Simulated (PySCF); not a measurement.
**Run report: GaSnH5, geometry relaxation (part 1 of 3)**

System: GaSnH5, SMILES [GaH2][SnH3].
Method: HF/def2-SVP, RHF, core potentials def2-svp (PySCF 2.14.0).

The geometry comes from this level: GFN2-xTB. Figures and captions count atoms from 1; the log counts them from 0 in places.

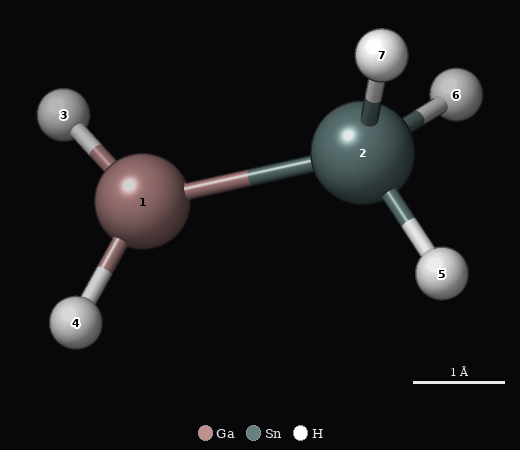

Figure 1. The starting structure (ball-and-stick view, seen at a tilt; atoms are numbered from 1 in the order of the input). Sticks mark near contacts.

## Results in brief

- outcome: converged
- total energy: −2139.220796 hartree
- basis functions: 83
- HOMO: −9.58 eV
- LUMO: 0.53 eV
- dipole moment: 0.68 D
- hardware: 1 thread of Intel Xeon @ 2.50GHz (Skylake/Cascade Lake), 189 GiB of memory available, shared host
- wall time: 6.9 min
- peak memory: 0.18 GiB

## Input file (input.py)
```python
# [GaH2][SnH3]
from pyscf import gto, scf
from pyscf.geomopt.geometric_solver import kernel as optimise

mol = gto.M(
    atom='''
Ga      -0.418680      -1.502620       0.098760
Sn       0.293930       0.998510      -0.044910
H       -0.467490      -2.331440       1.448820
H       -0.852430      -2.329380      -1.184020
H       -0.189010       1.780870      -1.453850
H       -0.307050       2.030780       1.140590
H        1.940720       1.353280      -0.005410
''',
    spin=0,
    ecp={'Sn': 'def2-svp'},
    charge=0,
    max_memory=1860,
    verbose=3,
    basis='def2-svp',
)

calc0 = scf.RHF(mol)
calc0.conv_tol = 1e-10
converged, mol_eq = optimise(calc0, maxsteps=60, convergence_set='GAU_TIGHT')
print('converged:', converged)
print(mol_eq.tostring())

calc0.reset(mol_eq)
mol = mol_eq
calc0.kernel()
if not calc0.converged:
    calc0 = calc0.newton().run(calc0.mo_coeff, calc0.mo_occ)
e_tot = calc0.e_tot
print('E = %.10f Eh' % e_tot)
```

Run as:
```bash
OMP_NUM_THREADS=1 python input.py
```

## The program's output
```
#|     Arguments passed to driver run_optimizer():      |#
convergence_set           GAU_TIGHT
customengine              <pyscf.geomopt.geometric_solver.PySCFEngine object>
maxiter                   60
----------------------------------------------------------
Custom engine selected.
Bonds will be generated from interatomic distances less than 1.20 times sum of covalent radii
21 internal coordinates being used (instead of 21 Cartesians)
Internal coordinate system (atoms numbered from 1):
Distance 1-2
Distance 1-3
Distance 1-4
Distance 2-5
Distance 2-6
Distance 2-7
Angle 2-1-4
Angle 3-1-4
Angle 1-2-5
Angle 1-2-6
Angle 1-2-7
Angle 5-2-6
Angle 5-2-7
Angle 6-2-7
Out-of-Plane 1-2-3-4
Dihedral 3-1-2-5
Dihedral 3-1-2-6
Dihedral 3-1-2-7
Dihedral 4-1-2-5
Dihedral 4-1-2-6
Dihedral 4-1-2-7
Translation-X 1-7
Translation-Y 1-7
Translation-Z 1-7
Rotation-A 1-7
Rotation-B 1-7
Rotation-C 1-7
<class 'geometric.internal.Distance'> : 6
<class 'geometric.internal.Angle'> : 8
<class 'geometric.internal.OutOfPlane'> : 1
<class 'geometric.internal.Dihedral'> : 6
<class 'geometric.internal.TranslationX'> : 1
<class 'geometric.internal.TranslationY'> : 1
<class 'geometric.internal.TranslationZ'> : 1
<class 'geometric.internal.RotationA'> : 1
<class 'geometric.internal.RotationB'> : 1
<class 'geometric.internal.RotationC'> : 1
> ===== Optimization Info: ====
> Job type: Energy minimization
> Maximum number of optimization cycles: 60
> Initial / maximum trust radius (Angstrom): 0.100 / 0.300
> Convergence Criteria:
> Will converge when all 5 criteria are reached:
>  |Delta-E| < 1.00e-06
>  RMS-Grad  < 1.00e-05
>  Max-Grad  < 1.50e-05
>  RMS-Disp  < 4.00e-05
>  Max-Disp  < 6.00e-05
> === End Optimization Info ===

Geometry optimization cycle 1
Cartesian coordinates (Angstrom)
 Atom        New coordinates             dX        dY        dZ
  Ga  -0.418680  -1.502620   0.098760    0.000000  0.000000  0.000000
  Sn   0.293930   0.998510  -0.044910    0.000000  0.000000  0.000000
   H  -0.467490  -2.331440   1.448820    0.000000  0.000000  0.000000
   H  -0.852430  -2.329380  -1.184020    0.000000  0.000000  0.000000
   H  -0.189010   1.780870  -1.453850    0.000000  0.000000  0.000000
   H  -0.307050   2.030780   1.140590    0.000000  0.000000  0.000000
   H   1.940720   1.353280  -0.005410   -0.000000  0.000000  0.000000

WARN: Mole.unit (angstrom) is changed to Bohr

converged SCF energy = -2139.21607587287
--------------- RHF_Scanner gradients ---------------
         x                y                z
0 Ga     0.0038676320     0.0159617159    -0.0008250429
1 Sn    -0.0026365389    -0.0113797646     0.0013096279
2 H    -0.0010386036    -0.0036419002     0.0001527050
3 H    -0.0011110436    -0.0035859914    -0.0002749025
4 H     0.0056952432    -0.0005581039     0.0117946249
5 H     0.0067841750    -0.0016837396    -0.0110157767
6 H    -0.0115608641     0.0048877838    -0.0011412358
----------------------------------------------
cycle 1: E = -2139.21607587  dE = -2139.22  norm(grad) = 0.0306273
Step    0 : Gradient = 1.158e-02/1.644e-02 (rms/max) Energy = -2139.2160758729
Hessian Eigenvalues: 2.30000e-02 2.66191e-02 5.00000e-02 ... 1.60000e-01 1.60000e-01 1.60000e-01

Geometry optimization cycle 2
Cartesian coordinates (Angstrom)
 Atom        New coordinates             dX        dY        dZ
  Ga  -0.426550  -1.525604   0.078918   -0.007870 -0.022984 -0.019842
  Sn   0.295657   1.039138  -0.054778    0.001727  0.040628 -0.009868
   H  -0.443662  -2.273277   1.467187    0.023828  0.058163  0.018367
   H  -0.854880  -2.348987  -1.196313   -0.002450 -0.019607 -0.012293
   H  -0.224097   1.799199  -1.530978   -0.035087  0.018329 -0.077128
   H  -0.357843   2.017128   1.224304   -0.050793 -0.013652  0.083714
   H   2.011366   1.292402   0.011640    0.070646 -0.060878  0.017050
converged SCF energy = -2139.22001152752
--------------- RHF_Scanner gradients ---------------
         x                y                z
0 Ga     0.0002694793     0.0020827475    -0.0011515370
1 Sn    -0.0017895866    -0.0122764570     0.0025486494
2 H    -0.0002798951    -0.0004215932    -0.0004761958
3 H    -0.0004199885    -0.0013840244     0.0005256729
4 H    -0.0012837508     0.0037183770    -0.0047358605
5 H    -0.0011987783     0.0050535994     0.0033430086
6 H     0.0047025200     0.0032273508    -0.0000537377
----------------------------------------------
cycle 2: E = -2139.22001153  dE = -0.00393565  norm(grad) = 0.0166609
Step    1 : Displace = 6.953e-02/9.887e-02 (rms/max) Trust = 1.000e-01 (=) Grad = 6.297e-03/1.267e-02 (rms/max) E (change) = -2139.2200115275 (-3.936e-03) Quality = 0.925
Hessian Eigenvalues: 2.30000e-02 2.66189e-02 5.00000e-02 ... 1.60000e-01 1.60000e-01 1.72220e-01

Geometry optimization cycle 3
Cartesian coordinates (Angstrom)
 Atom        New coordinates             dX        dY        dZ
  Ga  -0.424075  -1.515506   0.081170    0.002476  0.010099  0.002252
  Sn   0.293680   1.060663  -0.064289   -0.001977  0.021525 -0.009511
   H  -0.431731  -2.250065   1.476113    0.011931  0.023211  0.008926
   H  -0.844843  -2.326814  -1.200768    0.010037  0.022173 -0.004455
   H  -0.226707   1.793141  -1.531048   -0.002610 -0.006059 -0.000069
   H  -0.366400   1.985993   1.225022   -0.008557 -0.031135  0.000718
   H   2.000065   1.252588   0.013780   -0.011301 -0.039814  0.002139
converged SCF energy = -2139.2207469183
--------------- RHF_Scanner gradients ---------------
         x                y                z
0 Ga    -0.0004224313    -0.0009392676    -0.0009576940
1 Sn     0.0002736681    -0.0015203895     0.0010094077
2 H    -0.0000431169     0.0002724010    -0.0002218490
3 H     0.0000387162     0.0000727164     0.0006899358
4 H    -0.0003859278     0.0005256575    -0.0010514901
5 H    -0.0000838935     0.0008334489     0.0004997311
6 H     0.0006229852     0.0007554333     0.0000319584
----------------------------------------------
cycle 3: E = -2139.22074692  dE = -0.000735391  norm(grad) = 0.00307139
Step    2 : Displace = 2.632e-02/4.134e-02 (rms/max) Trust = 1.414e-01 (+) Grad = 1.161e-03/1.845e-03 (rms/max) E (change) = -2139.2207469183 (-7.354e-04) Quality = 1.189
Hessian Eigenvalues: 2.30001e-02 2.65666e-02 5.00000e-02 ... 1.60000e-01 1.60498e-01 1.62103e-01

Geometry optimization cycle 4
Cartesian coordinates (Angstrom)
 Atom        New coordinates             dX        dY        dZ
  Ga  -0.422345  -1.507860   0.087768    0.001730  0.007646  0.006598
  Sn   0.290176   1.065521  -0.068716   -0.003504  0.004857 -0.004427
   H  -0.428518  -2.252271   1.478909    0.003213 -0.002205  0.002796
   H  -0.838314  -2.314518  -1.201796    0.006529  0.012296 -0.001028
   H  -0.226865   1.793724  -1.532282   -0.000159  0.000584 -0.001234
   H  -0.370249   1.979738   1.223854   -0.003849 -0.006254 -0.001168
   H   1.996106   1.235665   0.012243   -0.003959 -0.016923 -0.001537
converged SCF energy = -2139.22079162352
--------------- RHF_Scanner gradients ---------------
         x                y                z
0 Ga    -0.0000493706    -0.0000253333    -0.0001196110
1 Sn     0.0002049773     0.0001979741    -0.0001171460
2 H    -0.0000538468    -0.0000700103     0.0000830130
3 H    -0.0000113596     0.0000727853     0.0000579496
4 H    -0.0000440888    -0.0001552218     0.0000407473
5 H     0.0000095718    -0.0001180156     0.0000164066
6 H    -0.0000558833     0.0000978216     0.0000386405
----------------------------------------------
cycle 4: E = -2139.22079162  dE = -4.47052e-05  norm(grad) = 0.000438141
Step    3 : Displace = 1.028e-02/1.738e-02 (rms/max) Trust = 2.000e-01 (+) Grad = 1.656e-04/3.081e-04 (rms/max) E (change) = -2139.2207916235 (-4.471e-05) Quality = 1.008
Hessian Eigenvalues: 2.29987e-02 2.61607e-02 5.00000e-02 ... 1.60000e-01 1.60893e-01 1.76441e-01

Geometry optimization cycle 5
Cartesian coordinates (Angstrom)
 Atom        New coordinates             dX        dY        dZ
  Ga  -0.422928  -1.507736   0.087409   -0.000583  0.000124 -0.000359
  Sn   0.288395   1.065464  -0.068602   -0.001781 -0.000057  0.000114
   H  -0.426410  -2.250601   1.478961    0.002109  0.001669  0.000053
   H  -0.837398  -2.316084  -1.202056    0.000916 -0.001566 -0.000260
   H  -0.225976   1.796430  -1.531899    0.000889  0.002706  0.000383
   H  -0.370457   1.981075   1.223841   -0.000207  0.001337 -0.000013
   H   1.994763   1.231452   0.012325   -0.001343 -0.004212  0.000082
converged SCF energy = -2139.22079399094
--------------- RHF_Scanner gradients ---------------
         x                y                z
0 Ga    -0.0000113507     0.0000129084     0.0000502832
1 Sn     0.0001778136     0.0000804081    -0.0000362076
2 H    -0.0000229243     0.0000142315     0.0000034665
3 H    -0.0000285581     0.0000075658    -0.0000544728
4 H    -0.0000302332    -0.0000962370     0.0000140848
5 H    -0.0000050458    -0.0000729171     0.0000120195
6 H    -0.0000797017     0.0000540403     0.0000108264
----------------------------------------------
cycle 5: E = -2139.22079399  dE = -2.36742e-06  norm(grad) = 0.000268419
Step    4 : Displace = 2.504e-03/4.388e-03 (rms/max) Trust = 2.828e-01 (+) Grad = 1.015e-04/1.985e-04 (rms/max) E (change) = -2139.2207939909 (-2.367e-06) Quality = 1.542
Hessian Eigenvalues: 2.12284e-02 2.30763e-02 5.00000e-02 ... 1.60059e-01 1.60619e-01 1.82040e-01

Geometry optimization cycle 6
Cartesian coordinates (Angstrom)
 Atom        New coordinates             dX        dY        dZ
  Ga  -0.423891  -1.507856   0.087155   -0.000963 -0.000120 -0.000254
  Sn   0.285357   1.065828  -0.068769   -0.003038  0.000364 -0.000167
   H  -0.423619  -2.250272   1.478902    0.002791  0.000329 -0.000060
   H  -0.835698  -2.318279  -1.201609    0.001700 -0.002195  0.000446
   H  -0.224540   1.801388  -1.531495    0.001436  0.004958  0.000404
   H  -0.370502   1.984011   1.223382   -0.000045  0.002936 -0.000459
   H   1.992882   1.225180   0.012414   -0.001881 -0.006273  0.000089
converged SCF energy = -2139.22079549015
--------------- RHF_Scanner gradients ---------------
         x                y                z
0 Ga    -0.0000080402    -0.0000154040     0.0000380933
1 Sn    -0.0000029671    -0.0000235341     0.0000126240
2 H     0.0000009697     0.0000085067    -0.0000143062
3 H     0.0000055164     0.0000135143    -0.0000092863
4 H     0.0000019328     0.0000160249    -0.0000052648
5 H    -0.0000095436    -0.0000044083    -0.0000088550
6 H     0.0000121320     0.0000053005    -0.0000130049
----------------------------------------------
cycle 6: E = -2139.22079549  dE = -1.49921e-06  norm(grad) = 6.22408e-05
Step    5 : Displace = 3.867e-03/6.491e-03 (rms/max) Trust = 3.000e-01 (+) Grad = 2.352e-05/4.187e-05 (rms/max) E (change) = -2139.2207954901 (-1.499e-06) Quality = 1.003
Hessian Eigenvalues: 2.12337e-02 2.31299e-02 4.85383e-02 ... 1.60109e-01 1.61324e-01 1.82332e-01

Geometry optimization cycle 7
Cartesian coordinates (Angstrom)
 Atom        New coordinates             dX        dY        dZ
  Ga  -0.423885  -1.507850   0.086935    0.000006  0.000007 -0.000220
  Sn   0.285282   1.065907  -0.068789   -0.000075  0.000079 -0.000020
   H  -0.423463  -2.250020   1.478886    0.000156  0.000252 -0.000016
   H  -0.835778  -2.318568  -1.201619   -0.000080 -0.000290 -0.000009
   H  -0.224539   1.801410  -1.531516    0.000001  0.000022 -0.000021
   H  -0.370401   1.984109   1.223481    0.000101  0.000098  0.000099
   H   1.992773   1.225012   0.012602   -0.000109 -0.000168  0.000187
converged SCF energy = -2139.22079551251
--------------- RHF_Scanner gradients ---------------
         x                y                z
0 Ga    -0.0000034909    -0.0000138096     0.0000103591
1 Sn     0.0000064815    -0.0000084947    -0.0000008876
2 H     0.0000011555     0.0000068340     0.0000016591
3 H     0.0000020463     0.0000071047    -0.0000086390
4 H     0.0000025643     0.0000038402     0.0000022639
5 H    -0.0000063520     0.0000037050     0.0000021867
6 H    -0.0000024048     0.0000008205    -0.0000069421
----------------------------------------------
cycle 7: E = -2139.22079551  dE = -2.23658e-08  norm(grad) = 2.72984e-05
Step    6 : Displace = 2.219e-04/2.990e-04 (rms/max) Trust = 3.000e-01 (=) Grad = 1.032e-05/1.761e-05 (rms/max) E (change) = -2139.2207955125 (-2.237e-08) Quality = 1.272
Hessian Eigenvalues: 2.10911e-02 2.27170e-02 4.54845e-02 ... 1.54037e-01 1.61504e-01 2.14811e-01

Geometry optimization cycle 8
Cartesian coordinates (Angstrom)
 Atom        New coordinates             dX        dY        dZ
  Ga  -0.423875  -1.507799   0.086856    0.000010  0.000051 -0.000079
  Sn   0.285247   1.065975  -0.068814   -0.000035  0.000067 -0.000025
   H  -0.423393  -2.250008   1.478806    0.000070  0.000012 -0.000080
   H  -0.835851  -2.318704  -1.201542   -0.000073 -0.000136  0.000076
   H  -0.224564   1.801408  -1.531581   -0.000025 -0.000002 -0.000065
   H  -0.370321   1.984150   1.223492    0.000080  0.000041  0.000011
   H   1.992747   1.224978   0.012763   -0.000027 -0.000034  0.000162
converged SCF energy = -2139.22079551873
--------------- RHF_Scanner gradients ---------------
         x                y                z
0 Ga    -0.0000003299    -0.0000066339    -0.0000005511
1 Sn    -0.0000004286     0.0000013763     0.0000021505
2 H    -0.0000005701     0.0000023648     0.0000019244
3 H     0.0000011782     0.0000026297    -0.0000014743
4 H    -0.0000009043     0.0000005875    -0.0000008592
5 H     0.0000019083    -0.0000002333    -0.0000009351
6 H    -0.0000008537    -0.0000000911    -0.0000002552
----------------------------------------------
cycle 8: E = -2139.22079552  dE = -6.21685e-09  norm(grad) = 8.85972e-06
Step    7 : Displace = 1.181e-04/1.699e-04 (rms/max) Trust = 3.000e-01 (=) Grad = 3.349e-06/6.665e-06 (rms/max) E (change) = -2139.2207955187 (-6.217e-09) Quality = 1.151
Hessian Eigenvalues: 1.98392e-02 2.19555e-02 4.75487e-02 ... 1.53808e-01 1.63970e-01 2.08488e-01

Geometry optimization cycle 9
Cartesian coordinates (Angstrom)
 Atom        New coordinates             dX        dY        dZ
  Ga  -0.423878  -1.507773   0.086851   -0.000003  0.000026 -0.000005
  Sn   0.285249   1.065987  -0.068822    0.000002  0.000012 -0.000008
   H  -0.423354  -2.250036   1.478773    0.000039 -0.000029 -0.000033
   H  -0.835897  -2.318723  -1.201509   -0.000046 -0.000018  0.000034
   H  -0.224540   1.801402  -1.531595    0.000024 -0.000006 -0.000014
   H  -0.370339   1.984162   1.223484   -0.000019  0.000012 -0.000008
   H   1.992749   1.224981   0.012798    0.000003  0.000003  0.000035
converged SCF energy = -2139.22079551942
```
